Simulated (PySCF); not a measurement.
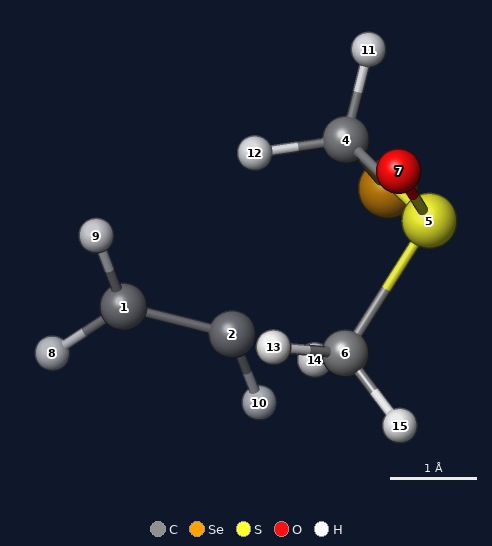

Figure 1. The input geometry (ball-and-stick view, seen at a tilt; atoms are numbered from 1 in the order of the input). Sticks are drawn by distance; a stretched bond gets none, so the picture shows separate pieces. Bond lengths as drawn: C–C 1.32 Å, C–H 1.08 to 1.10 Å, C–S 1.83 Å, C–Se 1.95 Å and O–S 1.48 Å.

C4H8OSSe (charge −1): EPR calculation

The run: EPR calculation of C4H8OSSe, charge −1, multiplicity 2. Method and program: UKS B3LYP, def2-TZVP-core on Se, pcH-1 on C H O S, non-relativistic, mean-field spin-orbit, GIAO (PySCF 2.14.0).

It belongs to a series of runs on one base structure; here: electron added.

Input:
```
{"job": {"kind": "epr", "basis": "pcH-1"}, "charge": -1, "multiplicity": 2}
C     -2.292746    -0.584772    -0.386293
C     -1.489249     0.191118    -1.082193
Se    -0.409793     2.213039    -0.126263
C      0.473372     1.076978     1.184121
S      2.101863     0.535210     0.537287
C      1.428346    -0.728063    -0.609124
O      2.739882    -0.225869     1.639745
H     -3.164408    -1.094552    -0.808322
H     -2.137234    -0.784485     0.666791
H     -1.677447     0.428963    -2.122866
H      0.665516     1.658139     2.085851
H     -0.137363     0.205696     1.409026
H      1.322369    -1.655355    -0.055108
H      0.450021    -0.372777    -0.964193
H      2.122457    -0.855281    -1.434217
```

The first line tells a small driver script what to run in PySCF; the rest is the geometry in Å.

Run on 1 CPU thread, shared host.

Launch command:
```bash
OMP_NUM_THREADS=1 python <driver script> task.json out
```

Output:
```
UKS, coarse grid
  cycle   1  E = -3031.94071514  |g| = 1.61e+00
  cycle   2  E = -3031.08426157  |g| = 1.67e+00
  cycle   3  E = -3031.82451421  |g| = 9.84e-01
  cycle   4  E = -3032.17462218  |g| = 1.56e-01
  cycle   5  E = -3032.17822104  |g| = 1.20e-01
  cycle   6  E = -3032.18517916  |g| = 2.62e-02
  cycle   7  E = -3032.18549685  |g| = 1.37e-02
  cycle   8  E = -3032.18557796  |g| = 2.54e-03
  cycle   9  E = -3032.18558077  |g| = 1.78e-03
  cycle  10  E = -3032.18558252  |g| = 6.78e-04
UKS, final grid
  cycle   1  E = -3032.18556294  |g| = 6.55e-04
  cycle   2  E = -3032.18556261  |g| = 1.24e-03
  cycle   3  E = -3032.18556328  |g| = 1.60e-04
  cycle   4  E = -3032.18556331  |g| = 1.33e-04
  cycle   5  E = -3032.18556335  |g| = 4.99e-05
  cycle   6  E = -3032.18556335  |g| = 2.41e-05
E = -3032.18556335 Eh   <S^2> = 0.7557 (exact 0.7500)
g shifts (ppm)      1          2          3
  rmc          -208       -208       -208
  gc             43         67         96
  oz_so       -1071       2968      35769
  total       -1235       2828      35658
hyperfine (MHz)  atom isotope    a_iso     a_fc   dipolar eigenvalues
    0   13C      18.62      18.50     -7.72     -5.94     13.66
    1   13C     453.12     453.31    -41.11    -38.24     79.35
    2  77Se     223.94     235.19   -176.31   -170.81    347.12
    3   13C       4.21       3.97     -0.96     -0.28      1.24
    4   33S      -1.52      -1.51     -0.38     -0.00      0.38
    5   13C      12.15      12.16     -2.44     -2.01      4.46
    6   17O      -0.30      -0.41     -1.02      0.38      0.64
    7    1H      71.23      71.17     -5.37     -0.76      6.13
    8    1H      30.21      30.20     -5.66     -2.27      7.93
    9    1H       4.91       4.94    -16.44     -5.87     22.31
   10    1H       9.00       8.97     -3.05     -0.87      3.92
   11    1H       9.74       9.65     -3.01     -1.46      4.47
   12    1H      -1.40      -1.40     -1.99     -1.08      3.07
   13    1H      -7.40      -7.45    -10.59     -9.39     19.98
   14    1H       0.64       0.64     -1.78     -0.97      2.75
```

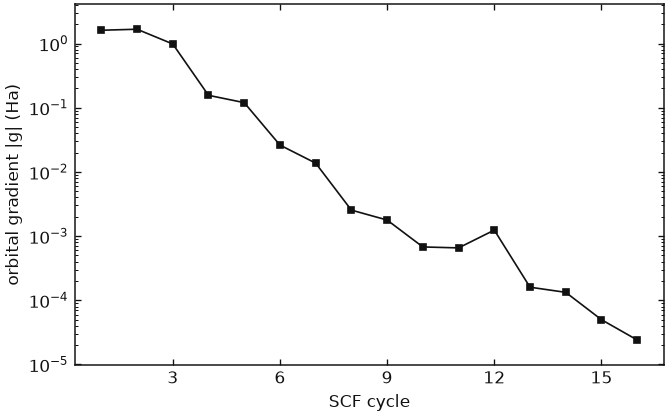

Figure 2. Convergence of the self-consistent field: orbital gradient |g| against the SCF cycle. All cycles printed in the log are drawn one after another.

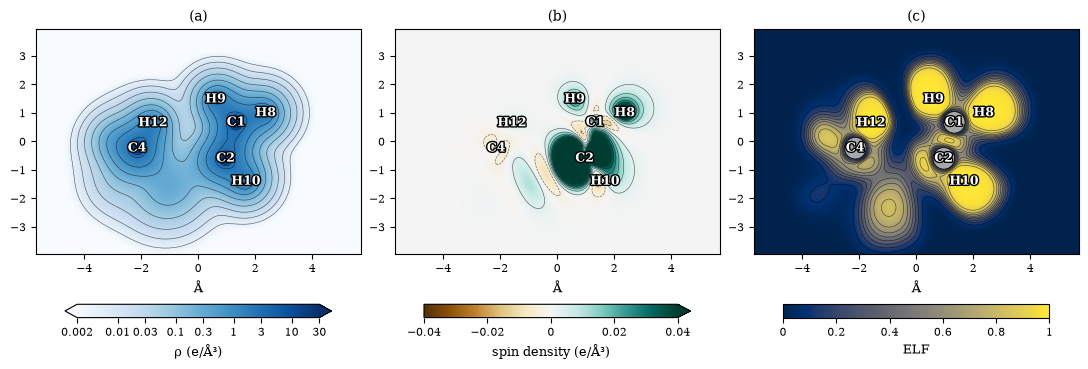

Figure 3. (a) total electron density; (b) spin density (α minus β); (c) ELF on the plane of atoms H8, C1 and H9. Grey discs, where drawn, cover atomic cores. The section cuts through C and H sites. The unpaired spin (1 electron) lies mostly on Se3 (about 0.4), C2 (about 0.4) and C1 (about 0.1), in electrons by Hirshfeld's partition.

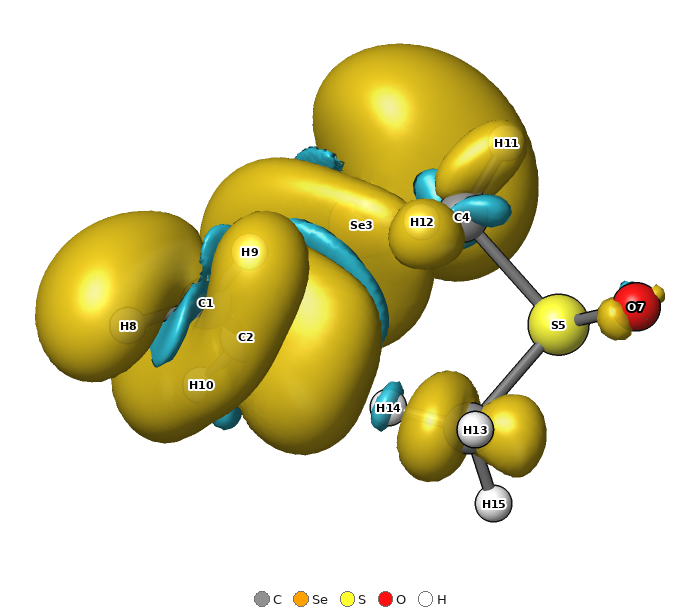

Figure 4. Isosurfaces of the spin density at +0.003 (yellow) and −0.003 e/Å³ (cyan), seen face on. The unpaired spin (1 electron) lies mostly on Se3 (about 0.4), C2 (about 0.4) and C1 (about 0.1), in electrons by Hirshfeld's partition.

Key numbers:

```tsv
quantity	value
outcome	converged
total energy	−3032.185563 hartree
⟨S²⟩	0.756
isotropic g	2.0147
wall time	4 min
peak memory	1.4 GiB
```

Hardware used: one thread of Arm Neoverse V1. The machine was shared with other jobs.
